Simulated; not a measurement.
# Geometry relaxation of AlBH2OF2

System: AlBH2OF2.
Method: PBE/def2-SVP, RKS.

The geometry comes from this level: PBE0-D4/def2-TZVP. Figures and captions count atoms from 1; the log counts them from 0 in places.

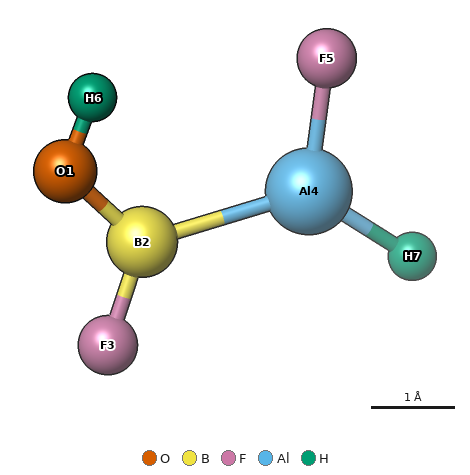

Fig. 1: The structure as given in the input (ball-and-stick view, seen at a tilt; atoms are numbered from 1 in the order of the input). Sticks mark near contacts.

## The input
```yaml
basis:
  gaussian: {orbitals: def2-SVP}
crystal:
  periodic: [false, false, false]
  atoms:
    - {symbol: O, position_ang: [0.462300, -0.166500, 1.769000]}
    - {symbol: B, position_ang: [0.511800, -0.675600, 0.519100]}
    - {symbol: F, position_ang: [1.170800, -1.824800, 0.394500]}
    - {symbol: Al, position_ang: [-0.411500, 0.301600, -1.162100]}
    - {symbol: F, position_ang: [-1.152700, 1.713100, -0.697800]}
    - {symbol: H, position_ang: [-0.019900, 0.662300, 1.825000]}
    - {symbol: H, position_ang: [-0.499600, -0.078200, -2.693300]}
hamiltonian: {xc: {name: PBE}}
relax: {f_tol: 0.002}
output: {orbitals: {seedname: orbitals}}
```

Command:
```bash
dft run molecule.yaml --threads 1 --pin off --max-ram 3480MiB --events-out events.jsonl --progress --plain --runs-dir runs
```

## Output
```
The last accepted step is kept in runs//last_step.txt (removed where the run ends without a failure and the disk answers)
Functional definition: PBE
  name "PBE"
  parameter kappa = 0.804
  parameter beta = 0.06672455060314922
  exchange = pbe_x(kappa = kappa, mu = beta*pi^2/3)
  correlation = pbe_c(beta = beta)
902 factors; their error is unknown
mean field evaluation 1: about -14763.2982 eV, gradient 6.4e1 eV
mean field evaluation 2: about -14724.3823 eV, gradient 1.5e2 eV
mean field evaluation 4: about -14770.1063 eV, gradient 1.3e1 eV
mean field evaluation 8: about -14770.3684 eV, gradient 1.1e-1 eV
mean field evaluation 16: about -14770.3239 eV, gradient 3.9e-5 eV
mean field -14770.32390935 eV, -542.7993919836 hartree, gradient 3.9e-5 eV, S^2 0.000000; 0 other end points of the search recorded, 0 dependent functions left out
the calculation of the forces begins
reference -14770.32394792 eV, -542.7993934008 hartree; 23, 23 occupied and 61, 61 virtual orbitals, 902 factors
relax step   1: F+E_penalty+E_count = -14770.32390935 eV  Δ(F+E_penalty+E_count) = +0.000e0 eV  max|allowed force component| = 8.239e-1 eV/Å  Δτ_max = 0.0000 Å  (26 SCF iters, accepted)
these checks for a lower state are left out or cut short: starts, cluster_reference, orbital_swaps, neighbouring_geometries, increment
902 factors; their error is unknown
mean field -14770.34626441 eV, -542.8002135168 hartree, gradient 1.5e-5 eV, S^2 0.000000; 0 other end points of the search recorded, 0 dependent functions left out
the calculation of the forces begins
reference -14770.34630296 eV, -542.8002149336 hartree; 23, 23 occupied and 61, 61 virtual orbitals, 902 factors
relax step   2: F+E_penalty+E_count = -14770.34626441 eV  Δ(F+E_penalty+E_count) = -2.236e-2 eV  max|allowed force component| = 4.622e-1 eV/Å  Δτ_max = 0.0320 Å  (29 SCF iters, accepted)
these checks for a lower state are left out or cut short: starts, cluster_reference, orbital_swaps, neighbouring_geometries, increment
902 factors; their error is unknown
mean field -14770.35272805 eV, -542.8004510512 hartree, gradient 1.5e-5 eV, S^2 0.000000; 0 other end points of the search recorded, 0 dependent functions left out
the calculation of the forces begins
reference -14770.35276659 eV, -542.8004524675 hartree; 23, 23 occupied and 61, 61 virtual orbitals, 902 factors
relax step   3: F+E_penalty+E_count = -14770.35272805 eV  Δ(F+E_penalty+E_count) = -6.464e-3 eV  max|allowed force component| = 4.344e-2 eV/Å  Δτ_max = 0.0119 Å  (29 SCF iters, accepted)
these checks for a lower state are left out or cut short: starts, cluster_reference, orbital_swaps, neighbouring_geometries, increment
902 factors; their error is unknown
mean field evaluation 32: about -14770.3948 eV, gradient 8.9e-1 eV
mean field -14770.35274258 eV, -542.8004515852 hartree, gradient 1.6e-5 eV, S^2 0.000000; 0 other end points of the search recorded, 0 dependent functions left out
the calculation of the forces begins
reference -14770.35278110 eV, -542.8004530006 hartree; 23, 23 occupied and 61, 61 virtual orbitals, 902 factors
relax step   4: F+E_penalty+E_count = -14770.35274258 eV  Δ(F+E_penalty+E_count) = -1.453e-5 eV  max|allowed force component| = 4.383e-2 eV/Å  Δτ_max = 0.0090 Å  (28 SCF iters, accepted)
these checks for a lower state are left out or cut short: starts, cluster_reference, orbital_swaps, neighbouring_geometries, increment
902 factors; their error is unknown
mean field -14770.35304346 eV, -542.8004626424 hartree, gradient 1.6e-5 eV, S^2 0.000000; 0 other end points of the search recorded, 0 dependent functions left out
the calculation of the forces begins
reference -14770.35308197 eV, -542.8004640576 hartree; 23, 23 occupied and 61, 61 virtual orbitals, 902 factors
relax step   5: F+E_penalty+E_count = -14770.35304346 eV  Δ(F+E_penalty+E_count) = -3.009e-4 eV  max|allowed force component| = 2.297e-2 eV/Å  Δτ_max = 0.0079 Å  (27 SCF iters, accepted)
these checks for a lower state are left out or cut short: starts, cluster_reference, orbital_swaps, neighbouring_geometries, increment
902 factors; their error is unknown
mean field -14770.35311865 eV, -542.8004654054 hartree, gradient 1.1e-5 eV, S^2 0.000000; 0 other end points of the search recorded, 0 dependent functions left out
the calculation of the forces begins
reference -14770.35315716 eV, -542.8004668207 hartree; 23, 23 occupied and 61, 61 virtual orbitals, 902 factors
relax step   6: F+E_penalty+E_count = -14770.35311865 eV  Δ(F+E_penalty+E_count) = -7.519e-5 eV  max|allowed force component| = 1.885e-2 eV/Å  Δτ_max = 0.0041 Å  (23 SCF iters, accepted)
these checks for a lower state are left out or cut short: starts, cluster_reference, orbital_swaps, neighbouring_geometries, increment
902 factors; their error is unknown
mean field -14770.35318592 eV, -542.8004678776 hartree, gradient 1.5e-5 eV, S^2 0.000000; 0 other end points of the search recorded, 0 dependent functions left out
the calculation of the forces begins
reference -14770.35322442 eV, -542.8004692923 hartree; 23, 23 occupied and 61, 61 virtual orbitals, 902 factors
relax step   7: F+E_penalty+E_count = -14770.35318592 eV  Δ(F+E_penalty+E_count) = -6.727e-5 eV  max|allowed force component| = 6.123e-3 eV/Å  Δτ_max = 0.0087 Å  (30 SCF iters, accepted)
these checks for a lower state are left out or cut short: starts, cluster_reference, orbital_swaps, neighbouring_geometries, increment
902 factors; their error is unknown
mean field -14770.35318880 eV, -542.8004679833 hartree, gradient 6.3e-5 eV, S^2 0.000000; 0 other end points of the search recorded, 0 dependent functions left out
the calculation of the forces begins
reference -14770.35322729 eV, -542.8004693979 hartree; 23, 23 occupied and 61, 61 virtual orbitals, 902 factors
relax step   8: F+E_penalty+E_count = -14770.35318880 eV  Δ(F+E_penalty+E_count) = -2.876e-6 eV  max|allowed force component| = 4.194e-3 eV/Å  Δτ_max = 0.0020 Å  (20 SCF iters, accepted)
these checks for a lower state are left out or cut short: starts, cluster_reference, orbital_swaps, neighbouring_geometries, increment
902 factors; their error is unknown
mean field evaluation 64: about -14770.3532 eV, gradient 5.0e-2 eV
mean field -14770.35319071 eV, -542.8004680535 hartree, gradient 3.4e-5 eV, S^2 0.000000; 0 other end points of the search recorded, 0 dependent functions left out
the calculation of the forces begins
reference -14770.35322920 eV, -542.8004694680 hartree; 23, 23 occupied and 61, 61 virtual orbitals, 902 factors
relax step   9: F+E_penalty+E_count = -14770.35319071 eV  Δ(F+E_penalty+E_count) = -1.910e-6 eV  max|allowed force component| = 1.963e-3 eV/Å  Δτ_max = 0.0010 Å  (19 SCF iters, accepted)
```

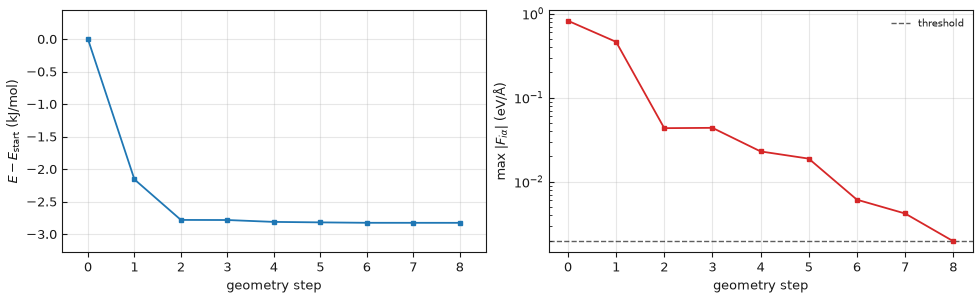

Fig. 2: Progress of the relaxation, step by step (the first geometry is step 0 here and step 1 in the log).

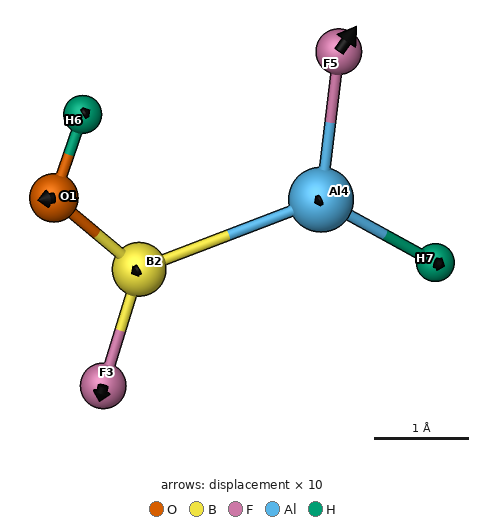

Fig. 3: The starting structure with the displacements as black arrows, magnified 10 times (ball-and-stick view, seen at a tilt). The two geometries are laid on each other by the best rigid fit. Over 8 geometry steps the energy falls by 2.83 kJ/mol. Largest force component: 0.82 eV/Å at the start, 0.002 eV/Å at the end. The atom that moves furthest after the best rigid fit is F5 (0.034 Å). Largest moves by element: F 0.034 Å, O 0.019 Å, H 0.012 Å, B 0.010 Å, Al 0.009 Å. Distances before and after: Al4–F5 1.661 → 1.693 Å, Al4–H7 1.580 → 1.597 Å, O1–H6 0.961 → 0.975 Å, B2–F3 1.331 → 1.342 Å. (Atoms are counted from 1 in the order of the input.)

```
902 factors; their error is unknown
mean field -14770.35319071 eV, -542.8004680535 hartree, gradient 3.4e-5 eV, S^2 0.000000; 1 other end points of the search recorded, 0 dependent functions left out
the calculation of the forces begins
reference -14770.35322920 eV, -542.8004694680 hartree; 23, 23 occupied and 61, 61 virtual orbitals, 902 factors
Total energy: -14770.35322920 eV, -542.8004694680 hartree
Atom 0 at     0.469286    -0.171510     1.786424 Å, force    -0.000414     0.001901    -0.000782 eV/Å
Atom 1 at     0.516282    -0.681852     0.525903 Å, force    -0.000064     0.000380    -0.001963 eV/Å
Atom 2 at     1.178420    -1.841830     0.391101 Å, force    -0.000294    -0.000190     0.001148 eV/Å
Atom 3 at    -0.407509     0.297122    -1.155881 Å, force     0.001401    -0.001586     0.000723 eV/Å
Atom 4 at    -1.172720     1.739300    -0.707167 Å, force    -0.000389     0.000593     0.000242 eV/Å
Atom 5 at    -0.023076     0.669343     1.819223 Å, force     0.000235    -0.001620     0.000848 eV/Å
Atom 6 at    -0.499483    -0.078674    -2.705203 Å, force    -0.000476     0.000521    -0.000215 eV/Å
Dipole moment:    -0.060684     0.115313     0.038583 e Å
```

## Trajectory as extended XYZ (Å, eV, eV/Å), 9 frames, from step=1 to step=9
```
7
Properties=species:S:1:pos:R:3:forces:R:3 step=1 energy=-14770.32391
O     0.4623   -0.1665    1.7690    0.3352  -0.4164   0.4292
B     0.5118   -0.6756    0.5191   -0.2132   0.2445  -0.3253
F     1.1708   -1.8248    0.3945    0.2649  -0.4733  -0.0848
Al   -0.4115    0.3016   -1.1621    0.4446  -0.7457   0.0065
F    -1.1527    1.7131   -0.6978   -0.4453   0.8239   0.2131
H    -0.0199    0.6623    1.8250   -0.3585   0.6012  -0.0054
H    -0.4996   -0.0782   -2.6933   -0.0277  -0.0342  -0.2333
7
Properties=species:S:1:pos:R:3:forces:R:3 step=2 energy=-14770.34626
O     0.4675   -0.1719    1.7783    0.1133  -0.1146   0.2241
B     0.5165   -0.6828    0.5227   -0.1196   0.1618  -0.1302
F     1.1778   -1.8383    0.3938    0.0931  -0.1725  -0.0420
Al   -0.4111    0.3051   -1.1545    0.2481  -0.4622  -0.1106
F    -1.1696    1.7323   -0.7171   -0.2323   0.4409   0.1401
H    -0.0198    0.6659    1.8308   -0.0975   0.1496  -0.0411
H    -0.5001   -0.0784   -2.6997   -0.0050  -0.0030  -0.0403
7
Properties=species:S:1:pos:R:3:forces:R:3 step=3 energy=-14770.35273
O     0.4706   -0.1746    1.7895    0.0158  -0.0115   0.0133
B     0.5159   -0.6774    0.5258   -0.0344   0.0297   0.0060
F     1.1752   -1.8381    0.3855    0.0140  -0.0125   0.0053
Al   -0.4089    0.2971   -1.1594    0.0224  -0.0224  -0.0104
F    -1.1743    1.7398   -0.7188   -0.0218   0.0350   0.0072
H    -0.0181    0.6673    1.8416    0.0015  -0.0172  -0.0434
H    -0.4992   -0.0822   -2.7098    0.0025  -0.0011   0.0221
7
Properties=species:S:1:pos:R:3:forces:R:3 step=4 energy=-14770.35274
O     0.4748   -0.1722    1.7866   -0.0082  -0.0205   0.0307
B     0.5094   -0.6837    0.5265    0.0438   0.0386  -0.0057
F     1.1803   -1.8385    0.3862   -0.0235   0.0015   0.0015
Al   -0.4090    0.2991   -1.1560   -0.0312   0.0019  -0.0005
F    -1.1750    1.7453   -0.7188    0.0154  -0.0193  -0.0010
H    -0.0217    0.6653    1.8339    0.0001  -0.0056  -0.0259
H    -0.4977   -0.0835   -2.7041    0.0036   0.0033   0.0010
7
Properties=species:S:1:pos:R:3:forces:R:3 step=5 energy=-14770.35304
O     0.4705   -0.1745    1.7875    0.0106  -0.0040   0.0230
B     0.5161   -0.6796    0.5251    0.0009   0.0010   0.0029
F     1.1749   -1.8417    0.3878   -0.0071   0.0128  -0.0031
Al   -0.4059    0.3007   -1.1566   -0.0199   0.0096   0.0016
F    -1.1802    1.7414   -0.7161    0.0158  -0.0181  -0.0026
H    -0.0175    0.6682    1.8310   -0.0036  -0.0046  -0.0196
H    -0.4966   -0.0825   -2.7042    0.0034   0.0033  -0.0021
7
Properties=species:S:1:pos:R:3:forces:R:3 step=6 energy=-14770.35312
O     0.4705   -0.1739    1.7875    0.0078  -0.0044   0.0188
B     0.5155   -0.6796    0.5254   -0.0010   0.0017  -0.0014
F     1.1763   -1.8403    0.3875   -0.0025   0.0041  -0.0015
Al   -0.4075    0.2992   -1.1568   -0.0060   0.0028   0.0029
F    -1.1764    1.7417   -0.7145    0.0048  -0.0059  -0.0022
H    -0.0197    0.6675    1.8300   -0.0036  -0.0009  -0.0162
H    -0.4975   -0.0827   -2.7048    0.0004   0.0026  -0.0005
7
Properties=species:S:1:pos:R:3:forces:R:3 step=7 energy=-14770.35319
O     0.4702   -0.1723    1.7872   -0.0003  -0.0017  -0.0061
B     0.5161   -0.6812    0.5259   -0.0007   0.0030   0.0058
F     1.1777   -1.8413    0.3900    0.0008  -0.0016  -0.0013
Al   -0.4077    0.2979   -1.1559    0.0007  -0.0019   0.0005
F    -1.1739    1.7403   -0.7097    0.0004  -0.0002   0.0007
H    -0.0223    0.6683    1.8218   -0.0008   0.0016   0.0002
H    -0.4989   -0.0799   -2.7049   -0.0002   0.0008   0.0002
7
Properties=species:S:1:pos:R:3:forces:R:3 step=8 energy=-14770.35319
O     0.4694   -0.1718    1.7867   -0.0001   0.0025   0.0002
B     0.5162   -0.6817    0.5260   -0.0011   0.0018  -0.0042
F     1.1783   -1.8417    0.3906   -0.0006   0.0002   0.0024
Al   -0.4076    0.2973   -1.1559    0.0018  -0.0019   0.0015
F    -1.1731    1.7396   -0.7081   -0.0002   0.0004   0.0005
H    -0.0227    0.6692    1.8201    0.0007  -0.0035   0.0001
H    -0.4992   -0.0791   -2.7050   -0.0005   0.0004  -0.0005
7
Properties=species:S:1:pos:R:3:forces:R:3 step=9 energy=-14770.35319
O     0.4693   -0.1715    1.7864   -0.0004   0.0019  -0.0008
B     0.5163   -0.6819    0.5259   -0.0001   0.0004  -0.0020
F     1.1784   -1.8418    0.3911   -0.0003  -0.0002   0.0011
Al   -0.4075    0.2971   -1.1559    0.0014  -0.0016   0.0007
F    -1.1727    1.7393   -0.7072   -0.0004   0.0006   0.0002
H    -0.0231    0.6693    1.8192    0.0002  -0.0016   0.0008
H    -0.4995   -0.0787   -2.7052   -0.0005   0.0005  -0.0002
```

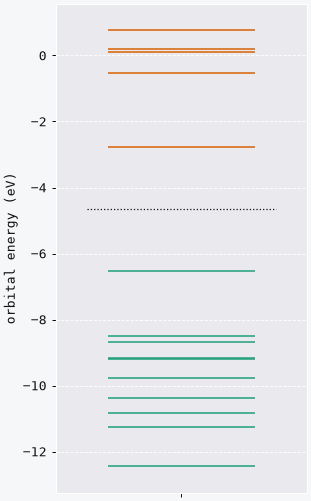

Fig. 4: Orbital energies near the frontier; the dotted line parts filled from empty levels, and levels within 0.02 eV of each other stand side by side. Highest filled −6.52 eV, lowest empty −2.77 eV, 3.75 eV apart.

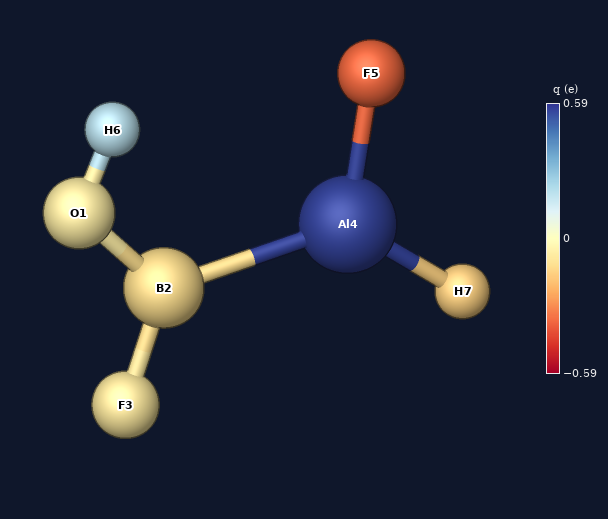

Fig. 5: Mulliken charges, as the colour of each atom (ball-and-stick view, seen at a tilt; atoms are numbered from 1 in the order of the input; Mulliken charges depend strongly on the basis). By element: O −0.06, B −0.12, F −0.36 to −0.08, Al +0.56 and H −0.15 to +0.20 e.

## Summary

```csv
quantity,value
outcome,converged
total energy,−542.800469 hartree
basis functions,84
largest force,0.002 eV/Å
SCF solution under orbital rotations,stable
HOMO,−6.52 eV
LUMO,−2.77 eV
dipole moment,0.65 D
hardware,"1 thread of Intel Xeon (Granite Rapids), 16 GiB of memory available, shared host"
wall time,12 s
peak memory,0.16 GiB
```
